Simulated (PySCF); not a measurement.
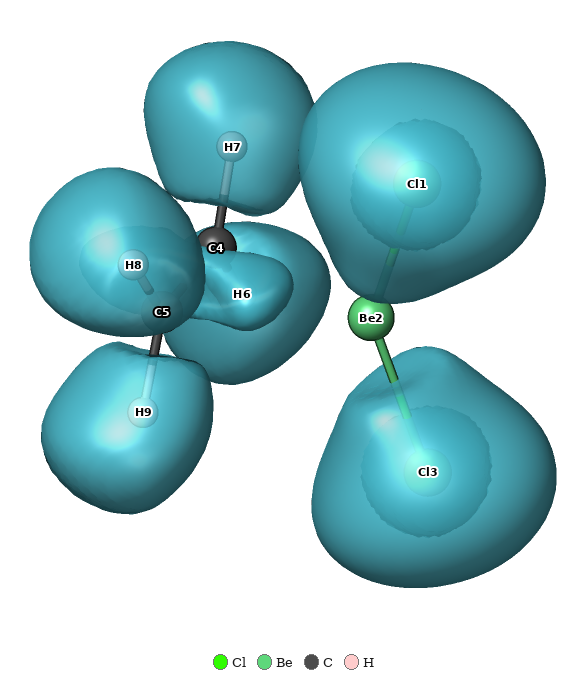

*BeCl2···C2H4 (SMILES [Cl][Be][Cl].C=C). Isosurface of the ELF at 0.75 (cyan), seen at a tilt. Only the valence region is drawn (cores and ρ < 0.01 e/Å³ removed).*

Geometry: PBE0-D3(BJ)/def2-SVPD.

Theory: wB97M-D3(BJ)/def2-TZVPD, SCF density, gas phase in PySCF.

The calculation's input:

```
{"job": {"kind": "inter", "xc": "wB97M-D3(BJ)", "basis": "def2-TZVPD", "pairs": false}, "charge": 0, "multiplicity": 1, "parts": [{"atoms": "0-2", "charge": 0, "multiplicity": 1}, {"atoms": "3-8", "charge": 0, "multiplicity": 1}]}
Cl    -0.303583     1.410987    -0.948872
Be    -0.155554     0.641778     0.749317
Cl     0.705076    -0.731639     1.682016
C     -1.943281     1.324791     1.934541
C     -0.907049     2.109243     2.282978
H     -2.163487     0.406608     2.485005
H     -2.610221     1.604325     1.115529
H     -0.708287     3.045329     1.754988
H     -0.260603     1.847448     3.123909
```

Launched as:

```sh
OMP_NUM_THREADS=1 python cluster_run.py task.json out
```

Identify the bonds, lone pairs and shells in this picture.

The surface consists of one region between bonded C–C atoms (shared pairs), four regions around hydrogen nuclei and two regions wrapped around Cl (the valence shell of each).

Values along some short contacts:
C4···Be2 (2.25 Å): the ELF peaks at about 0.80 between the atoms. C–C (1.35 Å): the ELF peaks at about 0.95 between the atoms (localised, covalent bonding).

The PySCF run behind this (9 atoms in its input) took 56 s (wall time) on one thread of Arm Neoverse V2, with a peak memory of 0.62 GiB. The host was shared with other jobs, which can slow a run.
